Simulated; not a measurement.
## Electronic structure of GeH5NO in real space

Input

```
crystal:
  periodic: [false, false, false]
  atoms:
    - {symbol: Ge, position_ang: [-0.970744, 0.180929, 0.138899]}
    - {symbol: N, position_ang: [1.002608, -0.079959, 0.013928]}
    - {symbol: O, position_ang: [-0.901762, -0.781513, -1.269455]}
    - {symbol: H, position_ang: [0.464874, -0.644877, -0.888694]}
    - {symbol: H, position_ang: [-1.240841, 1.698841, 0.064395]}
    - {symbol: H, position_ang: [-1.428408, -0.403801, 1.492115]}
    - {symbol: H, position_ang: [1.476125, -0.668701, 0.688757]}
    - {symbol: H, position_ang: [1.598148, 0.699181, -0.240045]}
basis:
  gaussian: {orbitals: def2-TZVPP}
hamiltonian: {xc: pbe0, dispersion: d4}
output: {orbitals: {seedname: orbitals}}
```

Command:

```sh
dft run in.yaml --threads 4 --pin off --events-out ev --progress --plain --max-ram 9574MiB
```

A transition-state structure; geometry: PBE0-D4/def2-TZVP.

These are results of RKS PBE0-D4/def2-TZVPP, not measurements.

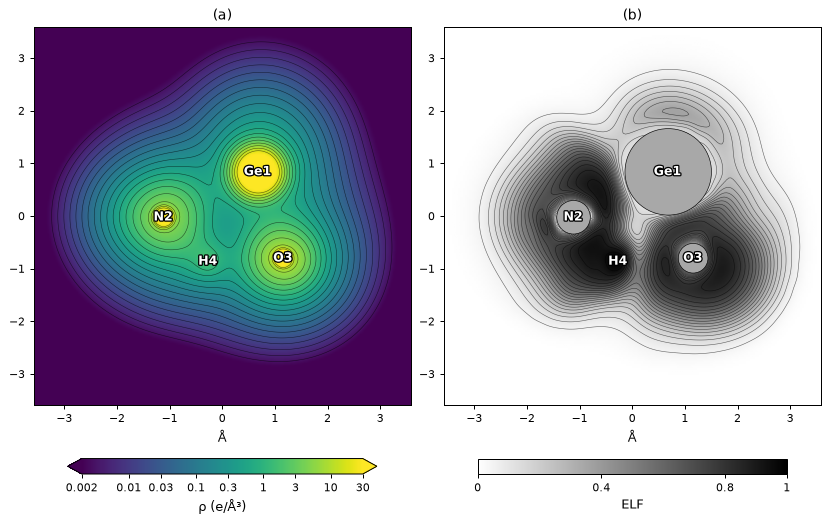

Figure 1. (a) total electron density; (b) electron localisation function on the plane of atoms N2, Ge1 and H4. Grey discs cover the atomic cores in the ELF map.

**Interpret the plot.**

The plane passes through Ge, N, O and H nuclei.
Ge1···H4 (1.95 Å): the density falls to about 0.44 e/Å³ on the way; the ELF climbs to about 0.90 towards the hydrogen.
Ge–O (1.71 Å): ρ at the midpoint is about 1.2 e/Å³; the ELF peaks at about 0.80 in the valence shell of O, 0.6 Å from its nucleus, and is about 0.35 at the midpoint.
Ge–N (1.99 Å): ρ at the midpoint is about 0.68 e/Å³; the ELF peaks at about 0.90 in the valence shell of N, 0.6 Å from its nucleus, and is about 0.45 at the midpoint.
The ELF also peaks beside O3, away from the bonds: lone-pair regions.

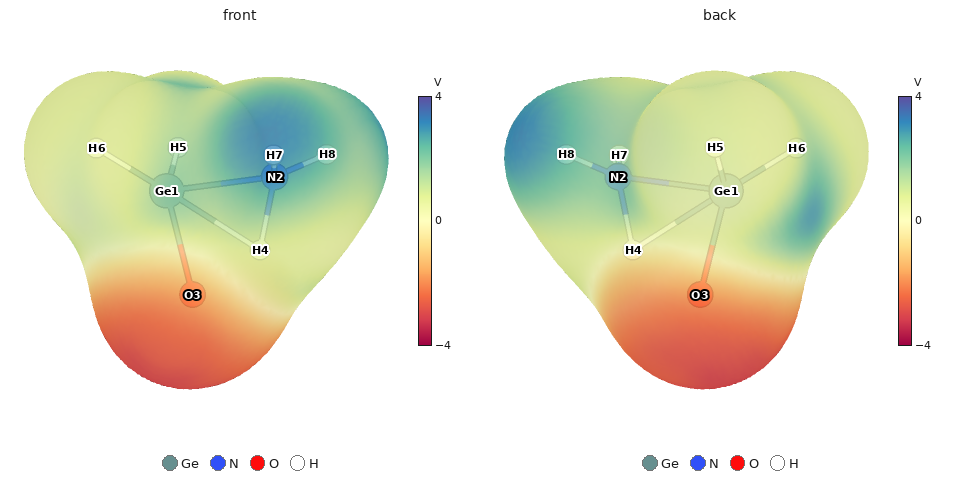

Figure 2. The molecular electrostatic potential painted on the density surface at 0.004 e/bohr³, seen from the front and from behind; the colour scale runs from red (negative) to blue (positive).

**Which sites attract a positive test charge, and which a negative one?**

A positive charge is drawn to the negative regions and a negative charge to the positive ones. The most negative region (about −3.0 V) lies over O3, the most positive (about +3.2 V) over H7 and H8. O3 is a likely acceptor of a hydrogen bond.

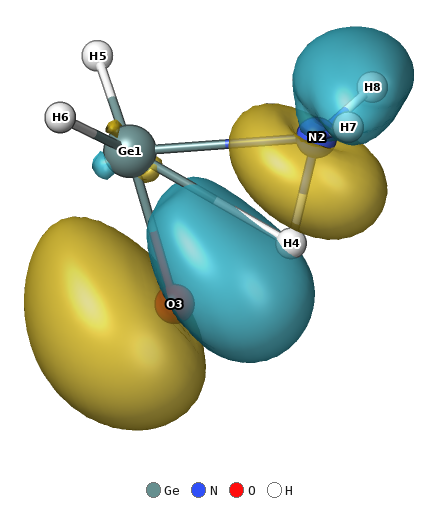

Figure 3. The HOMO−1 at ±0.1 Å⁻³ᐟ² (yellow and cyan are the two phases), seen at a tilt.

**What is the character of this orbital?**

Its weight (Hirshfeld) is mainly on O3 (about 70 %) and N2 (about 15 %); largely a lone pair of O3. Its energy is −7.13 eV.

A run of the PBE0-D4/def2-TZVPP calculation behind this (8 atoms in its input) took 1.6 s of wall time on 4 threads of Arm Neoverse V1. The host was shared with other jobs. The program was a development build.
